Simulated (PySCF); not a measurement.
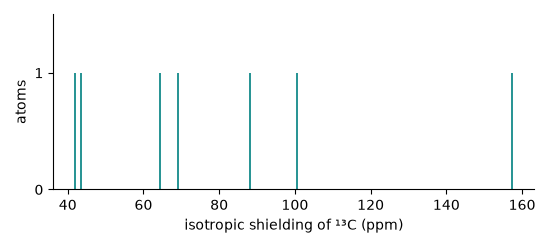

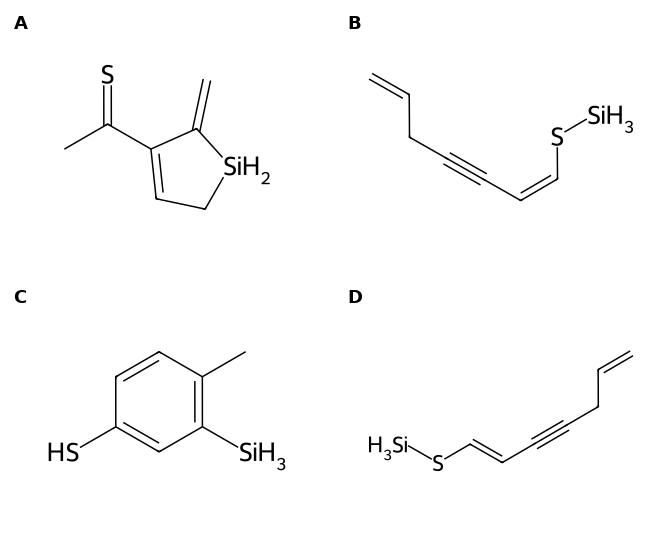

The sticks are computed shieldings of one of the molecules, for one fixed geometry (GFN2-xTB) with near-equal lines merged to their mean. Low shielding means a high chemical shift. Method: GIAO PBE0/pcSseg-1 NMR shielding, non-relativistic, gas phase (PySCF 2.14.0).

**Match the spectrum to a structure.**

D, `C=CCC#C/C=C/S[SiH3]`. Its 7 C atoms give lines at 41.9, 43.6, 64.4, 69.2, 88.3, 100.7, 157.4 ppm.

The geometry is semi-empirical. Around Si such bond lengths and angles can be off by a tenth of an ångström or more and by several degrees, and values that hang on the shape move with them.

Run times: 4 timed runs behind this (PBE0/pcSseg-1 NMR shielding; inputs of 19 atoms) took 79 to 93 s of wall time each, on one thread of Arm Neoverse N1. The hosts were shared, so the times are rough.
